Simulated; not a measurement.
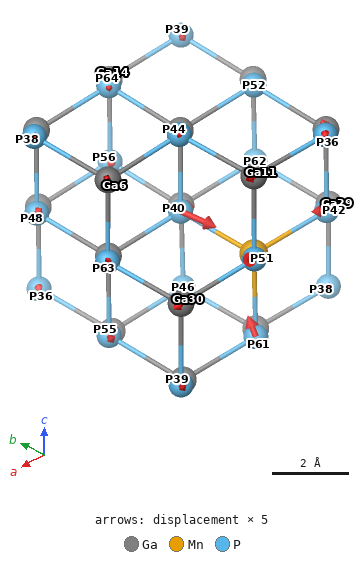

This is a relaxation of a defect cell of composition Ga₃₁MnP₃₂ (cell charge +3). The starting structure is drawn; red arrows show the displacements, magnified 5 times.

A ball-and-stick model of the atoms within 5.8 Å of the atom that moves most (axes of the cell of the calculation (origin shifted)), seen from a free direction.

Theory: DFT, PBEsol, PAW, plane waves. Set-up: plane-wave cutoff 420 eV; k-point mesh 1 × 1 × 1; mesh shifted by (0.25, 0.25, 0.25); collinear spin; atoms relaxed in a fixed cell; force threshold 0.03 eV/Å; at most 80 steps.

**Atoms of which element are displaced furthest, and by how much?**

Phosphorus: up to 0.23 Å, against 0.08 Å for manganese.

**What happened in the run?**

The atom that moves furthest is a P atom (0.23 Å roughly along [−1 −1 −1]). By element the largest moves are P 0.23 Å, Mn 0.08 Å, Ga 0.08 Å. The cell doesn't change. Some distances before and after: Mn–P 2.378 → 2.225 Å, Mn–P 2.389 → 2.241 Å, Ga–P 2.307 → 2.429 Å, Mn–P 2.347 → 2.244 Å. Among the angles between lasting bonds that change: Ga–P–Mn 107.8° → 113.0°, Ga–P–Ga 110.0° → 105.7°, Ga–P–Mn 108.9° → 113.1°. After 7 geometry steps the energy has fallen by 0.561 eV per cell of the calculation. The largest force component goes from 0.83 to 0.019 eV/Å.

Limits of the set-up: the cell is charged, on a uniform background, and energies carry no finite-size correction.

Run time: the PBEsol relaxation behind this (64 atoms in its input) took 12 s (wall time) on one NVIDIA GB200 GPU, with 8 threads of Arm Neoverse V2. Command: `dft run in.yaml --threads 8 --pin off --max-ram 118750MiB --runs-dir r --events-out ev --progress --plain --backend cuda --devices 0, --max-vram 170GiB`. The host was shared, and the program was a development build.
